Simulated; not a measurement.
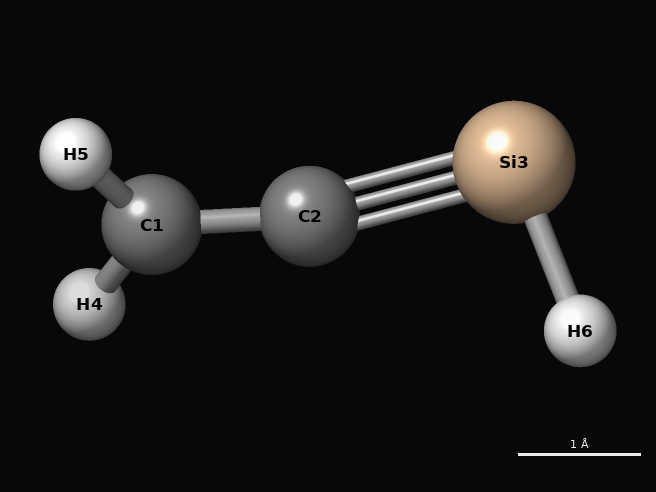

The atoms are numbered. Charge 0, doublet. Computed geometry: PBE0-D4/def2-TZVP optimisation. No frequency run is at hand to confirm it as a minimum.

Give these bond angles: C2–C1–H4, C2–C1–H5, H4–C1–H5, C1–C2–Si3, C2–Si3–H6.

```tsv
angle	degrees
C2–C1–H4	121.2
C2–C1–H5	122.4
H4–C1–H5	116.4
C1–C2–Si3	166.2
C2–Si3–H6	97.8
```

Time and hardware: the PBE0-D4/def2-TZVP relaxation behind this (6 atoms in its input) took 43 s of wall time on 2 threads of Arm Neoverse V1. The host was shared, so the time is rough. The program was a development build.
